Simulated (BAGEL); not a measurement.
# C2H6FSi (SMILES [CH2][SiH](C)F) at 3 levels

We compute a comparison of 3 runs (UHF/3-21G, UHF/6-31G*, UHF/def2-SVP) of C2H6FSi. 

Program for the calculation: BAGEL 1.2.2.

### 1 Starting point

C2H6FSi has 10 atoms, charge 0, and is taken as a doublet. SMILES: `[CH2][SiH](C)F`. One bond was lengthened or shortened from a relaxed shape.

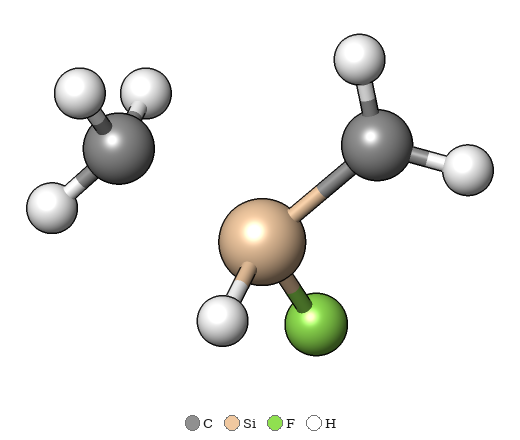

The structure, seen from a chosen angle (carbon grey, silicon light orange, fluorine green, hydrogen white).

### 2 A single-point energy at UHF/3-21G (density fitting with qzvpp-jkfit) (run 1)

Input file calc.json:

```json
{ "bagel": [

{
  "title": "molecule",
  "basis": "3-21g",
  "df_basis": "qzvpp-jkfit",
  "angstrom": true,
  "geometry": [
    { "atom": "C", "xyz": [   -1.265788,    1.358804,   -0.448649 ] },
    { "atom": "Si", "xyz": [   -0.296888,   -0.148196,   -0.840449 ] },
    { "atom": "C", "xyz": [    0.977300,   -0.727100,    0.770800 ] },
    { "atom": "F", "xyz": [   -1.328388,   -1.339096,   -1.154549 ] },
    { "atom": "H", "xyz": [   -0.891788,    2.145204,    0.200351 ] },
    { "atom": "H", "xyz": [   -2.242188,    1.555304,   -0.881249 ] },
    { "atom": "H", "xyz": [    0.496912,    0.041204,   -2.086149 ] },
    { "atom": "H", "xyz": [    0.402600,   -0.917400,    1.680000 ] },
    { "atom": "H", "xyz": [    1.700200,    0.065500,    0.983800 ] },
    { "atom": "H", "xyz": [    1.534100,   -1.632200,    0.518200 ] }
  ]
},
{ "title": "uhf", "nopen": 1 },
{ "title": "print", "file": "orbitals.molden", "orbitals": true }

]}
```

Launch:

```console
$ BAGEL_NUM_THREADS=1 BAGEL calc.json > calc.out
```

The program printed:

```text
* using 1 threads per process

  ===============================================================
  ===============================================================

  *** Geometry ***

  { "atom" : "C", "xyz" : [     -2.391993,      2.567767,     -0.847824 ] },
  { "atom" : "Si", "xyz" : [     -0.561037,     -0.280050,     -1.588218 ] },
  { "atom" : "C", "xyz" : [      1.846829,     -1.374020,      1.456601 ] },
  { "atom" : "F", "xyz" : [     -2.510290,     -2.530525,     -2.181781 ] },
  { "atom" : "H", "xyz" : [     -1.685235,      4.053848,      0.378609 ] },
  { "atom" : "H", "xyz" : [     -4.237121,      2.939099,     -1.665319 ] },
  { "atom" : "H", "xyz" : [      0.939028,      0.077864,     -3.942250 ] },
  { "atom" : "H", "xyz" : [      0.760804,     -1.733635,      3.174740 ] },
  { "atom" : "H", "xyz" : [      3.212912,      0.123777,      1.859113 ] },
  { "atom" : "H", "xyz" : [      2.899029,     -3.084411,      0.979256 ] },

  Number of auxiliary basis functions:      463

  Since a DF basis is specified, we compute 2- and 3-index integrals:
    o Being stored without compression. Storage requirement is 0.010 GB

  Number of basis functions:       52
  Number of electrons      :       41

    * METHOD: MOLECULE                             0.16

  *** Open-shell HF ***

  === Nuclear Repulsion ===
   163.2974109693

      * DIIS with orbital gradients will be used.

  === UHF iteration (3-21g) ===
      0       -464.99081029          0.04517270           0.06
      1       -465.09503826          0.02248919           0.06
      2       -465.11501637          0.01234345           0.06
      3       -465.12247091          0.00095399           0.06
      4       -465.12278585          0.00033065           0.06
      5       -465.12285381          0.00011698           0.06
      6       -465.12288943          0.00004914           0.06
      7       -465.12289795          0.00001811           0.06
      8       -465.12289904          0.00000711           0.06
      9       -465.12289935          0.00000183           0.06
     10       -465.12289938          0.00000085           0.06
     11       -465.12289938          0.00000047           0.06
     12       -465.12289938          0.00000025           0.06
     13       -465.12289939          0.00000012           0.06
     14       -465.12289939          0.00000006           0.06
     15       -465.12289939          0.00000003           0.06
     16       -465.12289939          0.00000001           0.06
     17       -465.12289939          0.00000001           0.06
    * SCF iteration converged.

    * S^2 (UHF) is 0.7610

    * Permanent dipole moment:
           (   -0.343222,    -0.716269,    -0.273528) a.u.

    * METHOD: UHF                                  1.16

    * METHOD: PRINT                                0.01

  ===============================================================
```

Run time: 1.4 s. Hardware: 1 thread of Arm Neoverse V1, shared host.

### 3 A single-point energy at UHF/6-31G(d) (density fitting with qzvpp-jkfit, spherical functions) (run 2)

Input file calc.json:

```json
{ "bagel" : [

{
  "title" : "molecule",
  "basis" : "6-31gs.json",
  "df_basis" : "qzvpp-jkfit",
  "angstrom" : true,
  "geometry" : [
    { "atom" : "C", "xyz" : [      -1.265788,       1.358804,      -0.448649 ] },
    { "atom" : "Si", "xyz" : [      -0.296888,      -0.148196,      -0.840449 ] },
    { "atom" : "C", "xyz" : [       0.977300,      -0.727100,       0.770800 ] },
    { "atom" : "F", "xyz" : [      -1.328388,      -1.339096,      -1.154549 ] },
    { "atom" : "H", "xyz" : [      -0.891788,       2.145204,       0.200351 ] },
    { "atom" : "H", "xyz" : [      -2.242188,       1.555304,      -0.881249 ] },
    { "atom" : "H", "xyz" : [       0.496912,       0.041204,      -2.086149 ] },
    { "atom" : "H", "xyz" : [       0.402600,      -0.917400,       1.680000 ] },
    { "atom" : "H", "xyz" : [       1.700200,       0.065500,       0.983800 ] },
    { "atom" : "H", "xyz" : [       1.534100,      -1.632200,       0.518200 ] }
  ]
},

{ "title" : "uhf", "nopen" : 1 },

{ "title" : "print", "file" : "orbitals.molden", "orbitals" : true }

]}
```

The basis set 6-31G* is read from a file made from the Basis Set Exchange's data (not shown).

Launch:

```console
$ BAGEL_NUM_THREADS=1 BAGEL calc.json > calc.out
```

The program printed:

```text
* using 1 threads per process

  ===============================================================
  ===============================================================

  *** Geometry ***

  { "atom" : "C", "xyz" : [     -2.391993,      2.567767,     -0.847824 ] },
  { "atom" : "Si", "xyz" : [     -0.561037,     -0.280050,     -1.588218 ] },
  { "atom" : "C", "xyz" : [      1.846829,     -1.374020,      1.456601 ] },
  { "atom" : "F", "xyz" : [     -2.510290,     -2.530525,     -2.181781 ] },
  { "atom" : "H", "xyz" : [     -1.685235,      4.053848,      0.378609 ] },
  { "atom" : "H", "xyz" : [     -4.237121,      2.939099,     -1.665319 ] },
  { "atom" : "H", "xyz" : [      0.939028,      0.077864,     -3.942250 ] },
  { "atom" : "H", "xyz" : [      0.760804,     -1.733635,      3.174740 ] },
  { "atom" : "H", "xyz" : [      3.212912,      0.123777,      1.859113 ] },
  { "atom" : "H", "xyz" : [      2.899029,     -3.084411,      0.979256 ] },

  Number of auxiliary basis functions:      463

  Since a DF basis is specified, we compute 2- and 3-index integrals:
    o Being stored without compression. Storage requirement is 0.019 GB

  Number of basis functions:       72
  Number of electrons      :       41

    * METHOD: MOLECULE                             0.21

  *** Open-shell HF ***

  === Nuclear Repulsion ===
   163.2974109693

      * DIIS with orbital gradients will be used.

  === UHF iteration (6-31gs.json) ===
      0       -467.41571461          0.03923363           0.09
      1       -467.55283936          0.02151746           0.09
      2       -467.58531341          0.01253396           0.09
      3       -467.60100514          0.00105194           0.09
      4       -467.60139583          0.00035908           0.09
      5       -467.60146637          0.00011604           0.09
      6       -467.60149807          0.00005356           0.09
      7       -467.60150685          0.00002181           0.09
      8       -467.60150837          0.00000904           0.09
      9       -467.60150875          0.00000270           0.09
     10       -467.60150878          0.00000119           0.09
     11       -467.60150879          0.00000064           0.09
     12       -467.60150880          0.00000030           0.09
     13       -467.60150880          0.00000015           0.09
     14       -467.60150880          0.00000009           0.09
     15       -467.60150880          0.00000005           0.09
     16       -467.60150880          0.00000002           0.09
     17       -467.60150880          0.00000001           0.09
    * SCF iteration converged.

    * S^2 (UHF) is 0.7601

    * Permanent dipole moment:
           (   -0.239048,    -0.651390,    -0.239921) a.u.

    * METHOD: UHF                                  1.73

    * METHOD: PRINT                                0.01

  ===============================================================
```

Wall time 2.1 s (1 thread of Arm Neoverse V1, shared host); peak memory 0.099 GiB.

### 4 A single-point energy at UHF/def2-SVP (density fitting with qzvpp-jkfit) (run 3)

Input file calc.json:

```json
{ "bagel" : [

{
  "title" : "molecule",
  "basis" : "svp",
  "df_basis" : "qzvpp-jkfit",
  "angstrom" : "true",
  "geometry" : [
    { "atom" : "C", "xyz" : [   -1.265788,    1.358804,   -0.448649 ] },
    { "atom" : "Si", "xyz" : [   -0.296888,   -0.148196,   -0.840449 ] },
    { "atom" : "C", "xyz" : [    0.977300,   -0.727100,    0.770800 ] },
    { "atom" : "F", "xyz" : [   -1.328388,   -1.339096,   -1.154549 ] },
    { "atom" : "H", "xyz" : [   -0.891788,    2.145204,    0.200351 ] },
    { "atom" : "H", "xyz" : [   -2.242188,    1.555304,   -0.881249 ] },
    { "atom" : "H", "xyz" : [    0.496912,    0.041204,   -2.086149 ] },
    { "atom" : "H", "xyz" : [    0.402600,   -0.917400,    1.680000 ] },
    { "atom" : "H", "xyz" : [    1.700200,    0.065500,    0.983800 ] },
    { "atom" : "H", "xyz" : [    1.534100,   -1.632200,    0.518200 ] }
  ]
},
{ "title" : "uhf", "nopen" : 1 },
{ "title" : "print", "file" : "orbitals.molden", "orbitals" : "true" }

]}
```

Launch:

```console
$ BAGEL_NUM_THREADS=1 BAGEL calc.json > calc.out
```

The program printed:

```text
* using 1 threads per process

  ===============================================================
  ===============================================================

  *** Geometry ***

  { "atom" : "C", "xyz" : [     -2.391993,      2.567767,     -0.847824 ] },
  { "atom" : "Si", "xyz" : [     -0.561037,     -0.280050,     -1.588218 ] },
  { "atom" : "C", "xyz" : [      1.846829,     -1.374020,      1.456601 ] },
  { "atom" : "F", "xyz" : [     -2.510290,     -2.530525,     -2.181781 ] },
  { "atom" : "H", "xyz" : [     -1.685235,      4.053848,      0.378609 ] },
  { "atom" : "H", "xyz" : [     -4.237121,      2.939099,     -1.665319 ] },
  { "atom" : "H", "xyz" : [      0.939028,      0.077864,     -3.942250 ] },
  { "atom" : "H", "xyz" : [      0.760804,     -1.733635,      3.174740 ] },
  { "atom" : "H", "xyz" : [      3.212912,      0.123777,      1.859113 ] },
  { "atom" : "H", "xyz" : [      2.899029,     -3.084411,      0.979256 ] },

  Number of auxiliary basis functions:      463

  Since a DF basis is specified, we compute 2- and 3-index integrals:
    o Being stored without compression. Storage requirement is 0.030 GB

  Number of basis functions:       90
  Number of electrons      :       41

    * METHOD: MOLECULE                             0.22

  *** Open-shell HF ***

  === Nuclear Repulsion ===
   163.2974109693

      * DIIS with orbital gradients will be used.

  === UHF iteration (svp) ===
      0       -467.17687322          0.03429457           0.12
      1       -467.33640546          0.01843241           0.11
      2       -467.37270396          0.01024460           0.11
      3       -467.38884503          0.00107000           0.11
      4       -467.38928938          0.00040061           0.11
      5       -467.38938468          0.00011392           0.11
      6       -467.38941712          0.00006017           0.11
      7       -467.38942795          0.00002626           0.12
      8       -467.38943014          0.00000976           0.11
      9       -467.38943049          0.00000311           0.11
     10       -467.38943052          0.00000139           0.11
     11       -467.38943053          0.00000069           0.12
     12       -467.38943053          0.00000033           0.12
     13       -467.38943054          0.00000014           0.11
     14       -467.38943054          0.00000008           0.11
     15       -467.38943054          0.00000005           0.11
     16       -467.38943054          0.00000003           0.11
     17       -467.38943054          0.00000001           0.11
    * SCF iteration converged.

    * S^2 (UHF) is 0.7597

    * Permanent dipole moment:
           (   -0.258155,    -0.663303,    -0.241228) a.u.

    * METHOD: UHF                                  2.22

    * METHOD: PRINT                                0.02

  ===============================================================
```

It took 2.6 s on 1 thread of Arm Neoverse V1, shared host; peak memory 0.12 GiB.

### 5 Overview of the runs

| run | level | energy (Eh) | dipole moment (D) | ⟨S²⟩ | wall time |
| --- | --- | --- | --- | --- | --- |
| 1 | UHF/3-21G (density fitting with qzvpp-jkfit) | -465.122899 | 2.14 | 0.761 | 1.4 s |
| 2 | UHF/6-31G* (density fitting with qzvpp-jkfit, spherical functions) | -467.601509 | 1.87 | 0.760 | 2.1 s |
| 3 | UHF/def2-SVP (density fitting with qzvpp-jkfit) | -467.389431 | 1.91 | 0.760 | 2.6 s |

### 6 Outcome

| quantity | value |
| --- | --- |
| run 3: total energy | -467.38943 Eh |
| run 3: dipole moment | 1.91 D |
| run 3: ⟨S²⟩ | 0.760 |

What this shows: The dipole moment (its size) runs from 1.87 D (UHF/6-31G*) to 2.14 D (UHF/3-21G). All runs together took 6.1 s, the longest 2.6 s.
